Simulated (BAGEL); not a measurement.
**RI-MP2/6-311+G(d,p) (density fitting with qzvpp-jkfit) run of C2H2BF (SMILES C#CBF)**

Aim: the energy change on altering one bond length of C2H2BF at RI-MP2/6-311+G** (density fitting with qzvpp-jkfit), from 2 runs. 

The results are computed with BAGEL 1.2.2.

21 further runs of the same task are left out: 21 set aside as unsound or not needed.

## 1. The molecule

The species is C2H2BF (6 atoms), meant as a singlet with charge 0. As SMILES, `C#CBF`. The shape is that of a PBE0-D4/def2-TZVP optimisation.

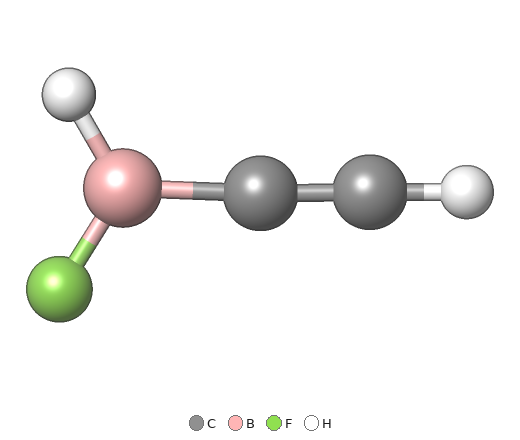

The structure, seen from a chosen angle (carbon grey, boron pink, fluorine green, hydrogen white).

## 2. A single-point energy at RI-MP2/6-311+G(d,p) (density fitting with qzvpp-jkfit)

Contents of job.json:

```json
{ "bagel": [

{
  "title": "molecule",
  "basis": "6-311+gss.json",
  "df_basis": "qzvpp-jkfit",
  "angstrom": true,
  "geometry": [
    { "atom": "C", "xyz": [   -0.021100,    0.988400,   -1.258500 ] },
    { "atom": "C", "xyz": [    0.000900,    0.222400,   -0.327200 ] },
    { "atom": "B", "xyz": [    0.026000,   -0.684600,    0.891800 ] },
    { "atom": "F", "xyz": [    0.064900,   -1.994400,    0.729000 ] },
    { "atom": "H", "xyz": [   -0.040400,    1.658500,   -2.087600 ] },
    { "atom": "H", "xyz": [    0.011700,   -0.254300,    2.006400 ] }
  ]
},
{ "title": "hf", "charge": 0 },
{ "title": "mp2", "charge": 0, "ncore": 4 }

]}
```

The basis set 6-311+G** is read from a file made from the Basis Set Exchange's data (not shown).

Command:

```console
$ BAGEL_NUM_THREADS=1 BAGEL job.json > job.out
```

The log of the run:

```text
* using 1 threads per process

  ===============================================================
  ===============================================================

  *** Geometry ***

  { "atom" : "C", "xyz" : [     -0.039873,      1.867805,     -2.378220 ] },
  { "atom" : "C", "xyz" : [      0.001701,      0.420275,     -0.618318 ] },
  { "atom" : "B", "xyz" : [      0.049133,     -1.293707,      1.685258 ] },
  { "atom" : "F", "xyz" : [      0.122643,     -3.768870,      1.377610 ] },
  { "atom" : "H", "xyz" : [     -0.076345,      3.134111,     -3.944992 ] },
  { "atom" : "H", "xyz" : [      0.022110,     -0.480557,      3.791546 ] },

  Number of auxiliary basis functions:      338

  Since a DF basis is specified, we compute 2- and 3-index integrals:
    o Being stored without compression. Storage requirement is 0.027 GB

  Number of basis functions:      100
  Number of electrons      :       28

    * METHOD: MOLECULE                             0.21

  *** RHF ***

  === Nuclear Repulsion ===
    82.5902523211

      * DIIS with orbital gradients will be used.

  === RHF iteration (6-311+gss.json) ===
      0       -200.81086840          0.02891573           0.06
      1       -200.99400785          0.01798153           0.06
      2       -201.07076758          0.00243873           0.06
      3       -201.07275010          0.00097983           0.05
      4       -201.07307452          0.00022866           0.05
      5       -201.07309562          0.00010296           0.05
      6       -201.07310354          0.00005810           0.05
      7       -201.07310891          0.00002006           0.05
      8       -201.07310955          0.00000711           0.05
      9       -201.07310961          0.00000300           0.05
     10       -201.07310962          0.00000091           0.05
     11       -201.07310962          0.00000028           0.05
     12       -201.07310962          0.00000009           0.05
     13       -201.07310962          0.00000004           0.05
     14       -201.07310962          0.00000003           0.05
     15       -201.07310962          0.00000001           0.05
     16       -201.07310962          0.00000001           0.05
    * SCF iteration converged.

    * Permanent dipole moment:
           (    0.020262,    -0.684609,     0.233656) a.u.

    * METHOD: HF                                   1.08

  *** RHF ***

  === Nuclear Repulsion ===
    82.5902523211

      * DIIS with orbital gradients will be used.

  === RHF iteration (6-311+gss.json) ===
      0       -201.07310962          0.00000001           0.05
    * SCF iteration converged.

    * Permanent dipole moment:
           (    0.020262,    -0.684609,     0.233656) a.u.

  === DF-MP2 calculation ===

    * freezing 4 orbitals
    * 3-index integral transformation done
    * assembly done

      MP2 correlation energy:   -0.5505347779      0.04

      MP2 total energy:       -201.6236443948

    * METHOD: MP2                                  0.15

  ===============================================================
```

It took 1.8 s on 1 thread of Intel Xeon Platinum 8488C (Sapphire Rapids), shared host; peak memory 0.095 GiB.

## 3. The distorted shape, same level

Contents of mp2.json:

```json
{ "bagel": [

{
  "title": "molecule",
  "basis": "6-311+gss.json",
  "df_basis": "qzvpp-jkfit",
  "angstrom": true,
  "geometry": [
    { "atom": "C", "xyz": [   -0.026934,    1.184851,   -1.234082 ] },
    { "atom": "C", "xyz": [   -0.004934,    0.418851,   -0.302782 ] },
    { "atom": "B", "xyz": [    0.020166,   -0.488149,    0.916218 ] },
    { "atom": "F", "xyz": [    0.064900,   -1.994400,    0.729000 ] },
    { "atom": "H", "xyz": [   -0.046234,    1.854951,   -2.063182 ] },
    { "atom": "H", "xyz": [    0.005866,   -0.057849,    2.030818 ] }
  ]
},
{
  "title": "hf"
},
{
  "title": "mp2",
  "ncore": 4
}

]}
```

The basis set 6-311+G** is read from a file made from the Basis Set Exchange's data (not shown).

Command:

```console
$ BAGEL_NUM_THREADS=1 BAGEL mp2.json > mp2.out
```

The log of the run:

```text
* using 1 threads per process

  ===============================================================
  ===============================================================

  *** Geometry ***

  { "atom" : "C", "xyz" : [     -0.050898,      2.239044,     -2.332077 ] },
  { "atom" : "C", "xyz" : [     -0.009324,      0.791514,     -0.572175 ] },
  { "atom" : "B", "xyz" : [      0.038108,     -0.922468,      1.731401 ] },
  { "atom" : "F", "xyz" : [      0.122643,     -3.768870,      1.377610 ] },
  { "atom" : "H", "xyz" : [     -0.087370,      3.505349,     -3.898849 ] },
  { "atom" : "H", "xyz" : [      0.011085,     -0.109319,      3.837690 ] },

  Number of auxiliary basis functions:      338

  Since a DF basis is specified, we compute 2- and 3-index integrals:
    o Being stored without compression. Storage requirement is 0.027 GB

  Number of basis functions:      100
  Number of electrons      :       28

    * METHOD: MOLECULE                             0.16

  *** RHF ***

  === Nuclear Repulsion ===
    78.9679428230

      * DIIS with orbital gradients will be used.

  === RHF iteration (6-311+gss.json) ===
      0       -200.74732934          0.03072836           0.04
      1       -200.92770241          0.02196071           0.04
      2       -201.04598976          0.00289046           0.04
      3       -201.04887215          0.00108485           0.04
      4       -201.04933041          0.00027769           0.04
      5       -201.04936537          0.00013824           0.04
      6       -201.04937942          0.00007570           0.04
      7       -201.04938807          0.00002680           0.04
      8       -201.04938917          0.00001131           0.04
      9       -201.04938934          0.00000501           0.04
     10       -201.04938936          0.00000165           0.04
     11       -201.04938936          0.00000050           0.04
     12       -201.04938936          0.00000018           0.04
     13       -201.04938936          0.00000008           0.04
     14       -201.04938936          0.00000005           0.04
     15       -201.04938936          0.00000003           0.04
     16       -201.04938936          0.00000001           0.04
     17       -201.04938936          0.00000001           0.04
    * SCF iteration converged.

    * Permanent dipole moment:
           (    0.034626,    -1.171539,     0.268183) a.u.

    * METHOD: HF                                   0.91

  *** RHF ***

  === Nuclear Repulsion ===
    78.9679428230

      * DIIS with orbital gradients will be used.

  === RHF iteration (6-311+gss.json) ===
      0       -201.04938936          0.00000001           0.04
    * SCF iteration converged.

    * Permanent dipole moment:
           (    0.034626,    -1.171539,     0.268183) a.u.

  === DF-MP2 calculation ===

    * freezing 4 orbitals
    * 3-index integral transformation done
    * assembly done

      MP2 correlation energy:   -0.5556979235      0.04

      MP2 total energy:       -201.6050872860

    * METHOD: MP2                                  0.15

  ===============================================================
```

It took 1.5 s on 1 thread of Intel Xeon Platinum 8488C (Sapphire Rapids), shared host; peak memory 0.095 GiB.

## 4. Results

At RI-MP2/6-311+G** (density fitting with qzvpp-jkfit), 4 core orbitals frozen:

| quantity | value |
| --- | --- |
| first shape: total energy | -201.62364 Eh |
| first shape: correlation energy (4 core orbitals frozen) | -550.5 mEh |
| distorted shape: total energy | -201.60509 Eh |
| distorted shape: correlation energy (4 core orbitals frozen) | -555.7 mEh |
| energy change with the B3–F4 bond stretched from 1.320 to 1.519 Å | 0.505 eV |

In words: With the B3–F4 bond stretched from 1.320 to 1.519 Å the energy rises by 0.50 eV (11.6 kcal/mol). The first shape isn't relaxed at this level, so the change isn't measured from a minimum.
